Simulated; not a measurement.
# Distances in amorphous 62TiO₂–38BaO (mol %)

Amorphous 62TiO₂–38BaO (mol %) at 4.39 g/cm³. 110 atoms were held at 4000 K as a melt, then quenched to 300 K at 20 K/ps, with the pair potential of Pedone and co-workers (2006), and the energy was minimised. g(r) compares the number of pairs at each distance with that of a uniform spread of atoms, here smoothed by 0.09 Å.

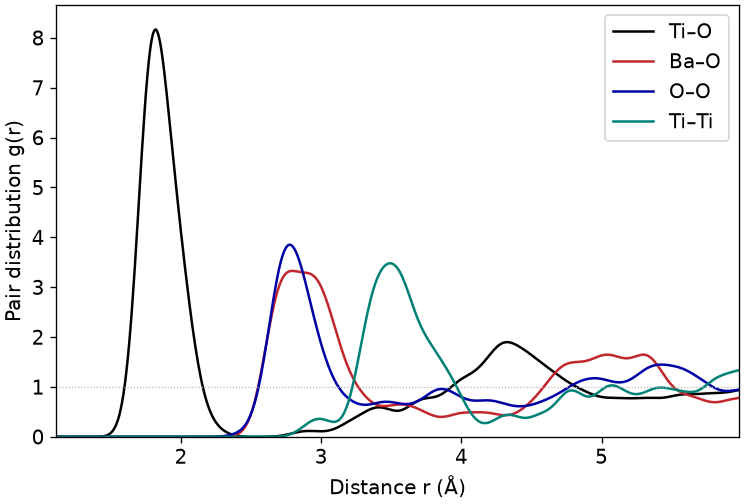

The Ti–O bonds average 1.88 Å, with a spread of 0.11 Å, and no Ti–O pair lies between 2.26 and 2.84 Å, so neighbours can be counted without a choice of cutoff: 4.77 for each Ti atom on average. g(r) of Ba–O peaks at 2.8 Å. Counted to 3.9 Å, a Ba atom has 10.0 O neighbours on average, and 0.1 Å less or more makes that 9.9 or 10.4. The curves end at 6.0 Å, half the width of the periodic box.

Unless a measurement is named, the values are calculated.

Run time: 43 s on 4 threads of Arm Neoverse V2, shared host (SCF, PBE, Ba8Ti13O34, 110 atoms, k-mesh 1×1×1, cutoff 420 eV).
